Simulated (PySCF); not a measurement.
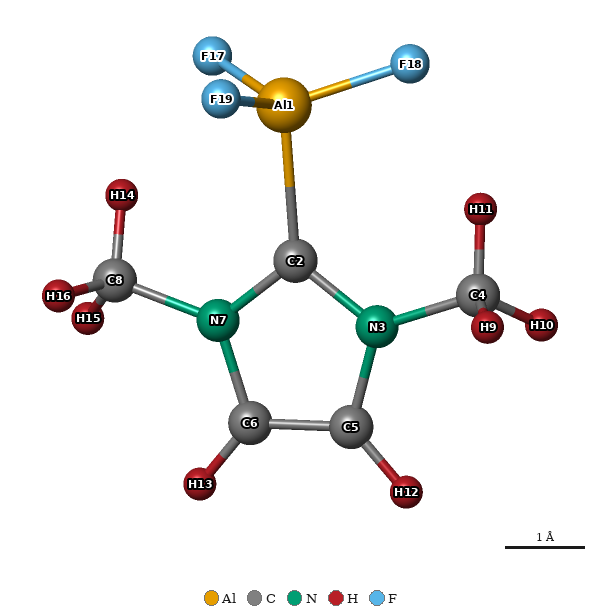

*The input geometry (ball-and-stick view, seen at an oblique angle; atoms are numbered from 1 in the order of the input). Sticks mark near contacts.*

Excited-state calculation, with input and output: C₅H₈AlF₃N₂

The run: excited-state calculation of C₅H₈AlF₃N₂ (Al(IMe)F3). Method and program: TDDFT B3LYP/def2-SVPD, vertical, gas phase, core orbitals frozen in the response (PySCF 2.14.0).

The geometry comes from this level: PBE0-D3(BJ)/def2-SVP. It belongs to a series of runs on one base structure; here: donor: NH3 to IMe.

## Input file
```
{"job": {"kind": "uv", "xc": "B3LYP", "basis": "def2-SVPD", "ip": false, "nstates": 15}, "charge": 0, "multiplicity": 1}
Al     0.010344    -0.147771    -2.264905
C      0.019370     0.007403    -0.232355
N     -0.220316     1.090473     0.533233
C     -0.483281     2.419889     0.011510
C     -0.185115     0.760549     1.867442
C      0.087784    -0.571915     1.930963
N      0.211358    -1.007757     0.633555
C      0.494327    -2.373217     0.228162
H     -1.539470     2.684669     0.162927
H      0.154516     3.150943     0.526161
H     -0.248662     2.416758    -1.061354
H     -0.343962     1.492005     2.655049
H      0.210323    -1.232759     2.784633
H      0.917729    -2.346205    -0.785032
H      1.222836    -2.816080     0.919282
H     -0.427561    -2.972387     0.230926
F      1.266240    -1.237214    -2.565745
F      0.284187     1.430495    -2.800009
F     -1.493399    -0.754429    -2.689833
```

The first line tells a small driver script what to run in PySCF; the rest is the geometry in Å.

Launched with:
```bash
OMP_NUM_THREADS=2 python <driver script> task.json out
```

## The program's output
```
coarse grid: 17400 points
cycle   1  E = -846.3053068053  dE =  1.275e+00  |g| = 1.004e+00  |ddm| = 8.964e+00
cycle   2  E = -845.9592277402  dE =  3.461e-01  |g| = 1.800e+00  |ddm| = 2.935e+00
cycle   3  E = -846.4875318308  dE = -5.283e-01  |g| = 7.387e-02  |ddm| = 1.509e+00
cycle   4  E = -846.4883419275  dE = -8.101e-04  |g| = 5.134e-02  |ddm| = 2.351e-01
cycle   5  E = -846.4889473562  dE = -6.054e-04  |g| = 1.627e-02  |ddm| = 9.099e-02
cycle   6  E = -846.4890090813  dE = -6.173e-05  |g| = 3.405e-03  |ddm| = 3.205e-02
cycle   7  E = -846.4890121614  dE = -3.080e-06  |g| = 5.470e-04  |ddm| = 9.443e-03
final grid: 167704 points
cycle   8  E = -846.6066669934  dE = -6.780e-05  |g| = 5.515e-03  |ddm| = 1.640e-01
cycle   9  E = -846.6066632876  dE =  3.706e-06  |g| = 7.071e-03  |ddm| = 2.311e-02
cycle  10  E = -846.6066742860  dE = -1.100e-05  |g| = 1.036e-03  |ddm| = 1.114e-02
cycle  11  E = -846.6066744850  dE = -1.990e-07  |g| = 1.842e-04  |ddm| = 1.434e-03
cycle  12  E = -846.6066744917  dE = -6.616e-09  |g| = 3.752e-05  |ddm| = 3.953e-04
cycle  13  E = -846.6066744918  dE = -1.762e-10  |g| = 2.332e-05  |ddm| = 8.429e-05
```

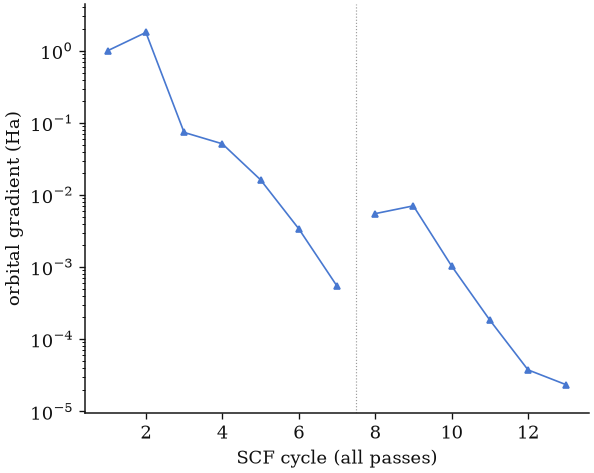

*Convergence of the self-consistent field: orbital gradient against the SCF cycle. The dotted line marks the change from a coarse to the final integration grid.*

The first 7 cycles use a coarse grid, the final grid takes over at cycle 8, and the field converges after 13 cycles in all.

```
converged SCF energy = -846.6066744918

Static polarisability (au): isotropic 92.332, principal 67.125 102.296 107.575

Singlet excitations
state   eV       nm        f      main configurations
  1   6.2902    197.1   0.13920   H->L 0.91
  2   6.6736    185.8   0.03101   H->L+1 0.70, H-1->L 0.28
  3   6.7995    182.3   0.02047   H->L+2 0.97
  4   7.0615    175.6   0.01698   H-2->L 0.98
  5   7.3894    167.8   0.00198   H->L+3 0.98
  6   7.5542    164.1   0.03319   H->L+4 0.69, H-2->L+1 0.10
  7   7.5651    163.9   0.05585   H-2->L+1 0.62, H->L+4 0.17, H-1->L 0.11
  8   7.5908    163.3   0.13119   H-3->L 0.34, H-1->L 0.26, H-2->L+1 0.24
  9   7.6046    163.0   0.16550   H-1->L+1 0.83
 10   7.6670    161.7   0.20783   H-3->L 0.61, H-1->L 0.23, H->L+1 0.09
 11   7.9192    156.6   0.00069   H-1->L+2 0.94
 12   7.9388    156.2   0.03595   H-5->L 0.75, H-4->L 0.15
 13   7.9885    155.2   0.00669   H-4->L 0.82, H-5->L 0.15
 14   8.1945    151.3   0.00061   H->L+5 0.72, H->L+6 0.16, H->L+8 0.10
 15   8.2558    150.2   0.00086   H-3->L+1 0.69, H-6->L 0.29

Triplet excitations (Tamm-Dancoff, eV): 4.8129 4.8531 5.9190 6.1429
```

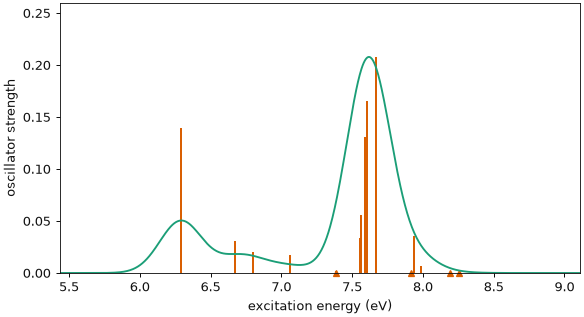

*Computed excitations as sticks (degenerate states added up, dark ones marked on the axis), with a Gaussian envelope of 0.35 eV full width at half maximum, scaled to the tallest.*

Of the 15 states the lowest lies at 6.29 eV (f = 0.139); the strongest line is at 7.67 eV, or 162 nm (f = 0.208).

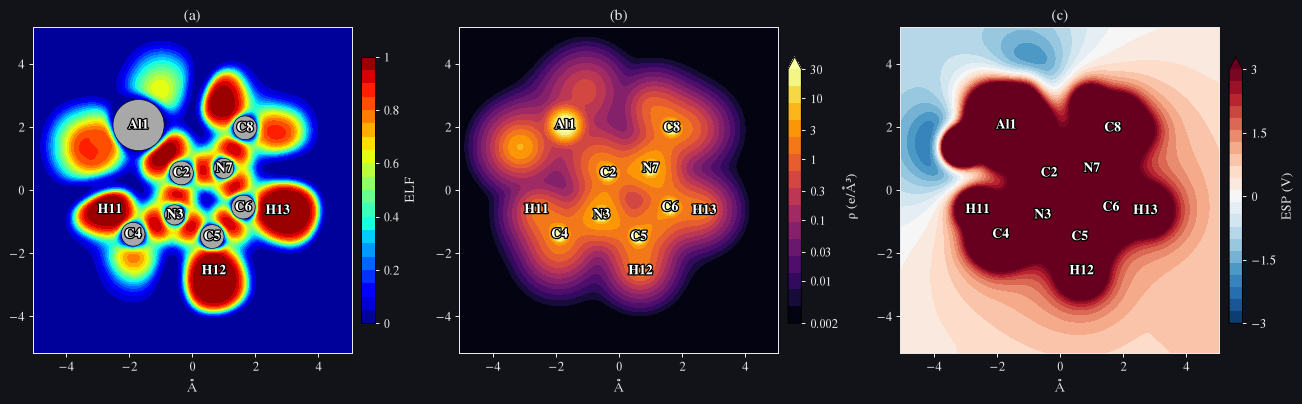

*(a) ELF; (b) electron density; (c) electrostatic potential on the plane of atoms C6, N7 and C8. Grey discs, where drawn, cover atomic cores.*

C–N (1.35 Å): ρ is about 2.4 e/Å³ halfway; the ELF peaks at about 0.90 between the atoms, as expected for localised, shared-pair bonding. C–Al (2.04 Å): ρ is about 0.62 e/Å³ halfway; the ELF peaks at about 1 between the atoms (a polar covalent bond). C–H (1.09 Å): ρ at the midpoint is about 2 e/Å³; the ELF climbs to about 1 towards the hydrogen, as it does in any bond to H; a covalent bond by its length.

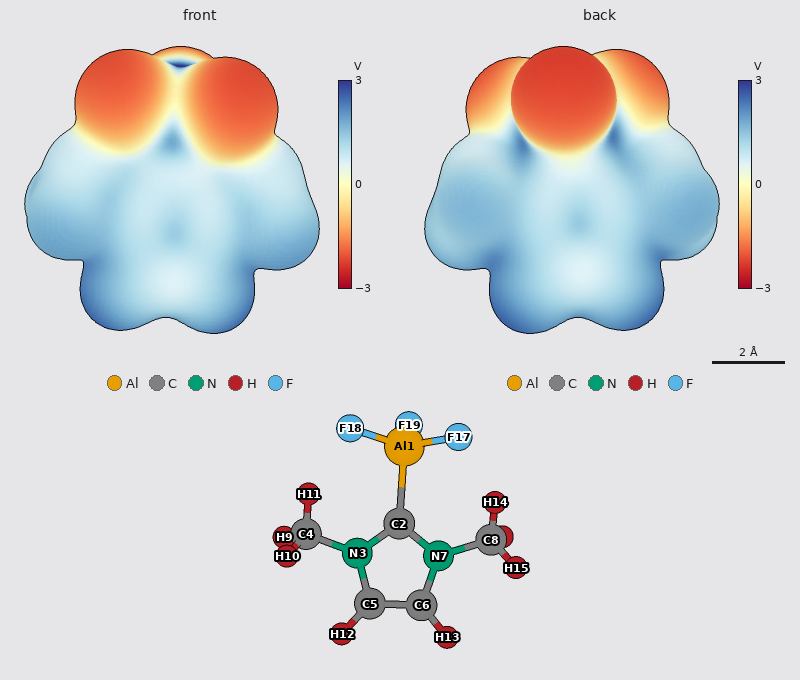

*The molecular electrostatic potential painted on the density surface at 0.004 e/bohr³, seen face on and from behind; the colour scale runs from red (negative) to blue (positive). The bare structure is drawn below in the same view.*

Its dipole moment is 9.22 D.

## Summary

- outcome: converged
- total energy: −846.606674 hartree
- HOMO: −7.88 eV
- LUMO: −1.05 eV
- dipole moment: 9.22 D
- mean polarisability: 92.33 a.u.
- lowest singlet excitation: 6.29 eV
- hardware: 2 CPU threads, shared host
- wall time: 64 s (CPU time 2.4 min)
- peak memory: 1.9 GiB

Hardware: 2 threads of Intel Xeon 6975P-C. The machine was shared with other jobs.
